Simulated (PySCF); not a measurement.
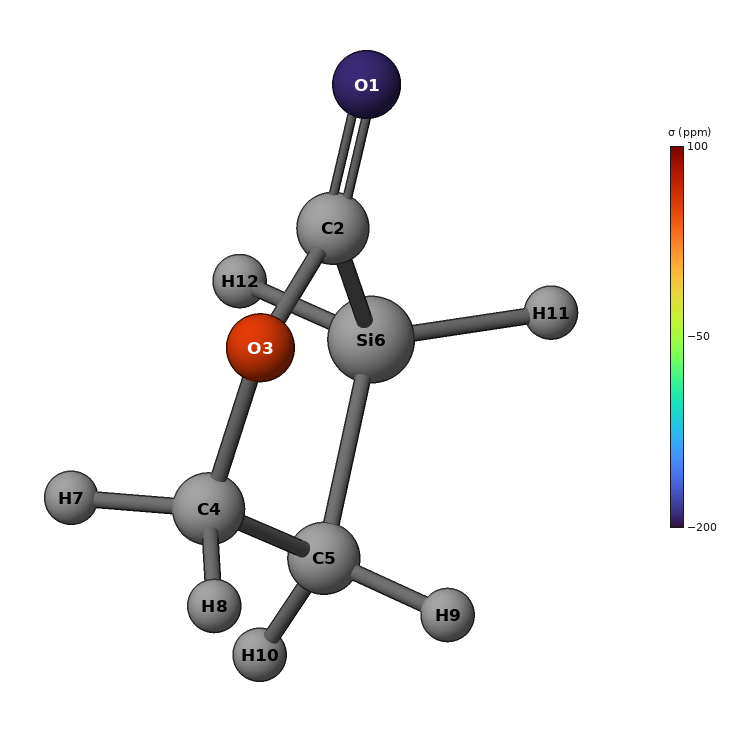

Atoms are coloured by their isotropic NMR shieldings (O only, the others grey). The computed structure is the end point of a PBE0-D3(BJ)/def2-SVP optimisation. No frequency run is at hand to confirm it as a minimum. Properties computed with GIAO PBE0/pcSseg-2 NMR shielding, non-relativistic, gas phase (PySCF 2.14.0).

Give the isotropic NMR shieldings of the O atoms atom by atom.

| atom | σ (ppm) |
| --- | --- |
| O1 | −190.4 |
| O3 | 55.6 |

Cost: the PBE0/pcSseg-2 NMR shielding run behind this (12 atoms in its input) took 51 s of wall time on one thread of Arm Neoverse V1, with a peak memory of 1.2 GiB. The host was shared with other jobs.
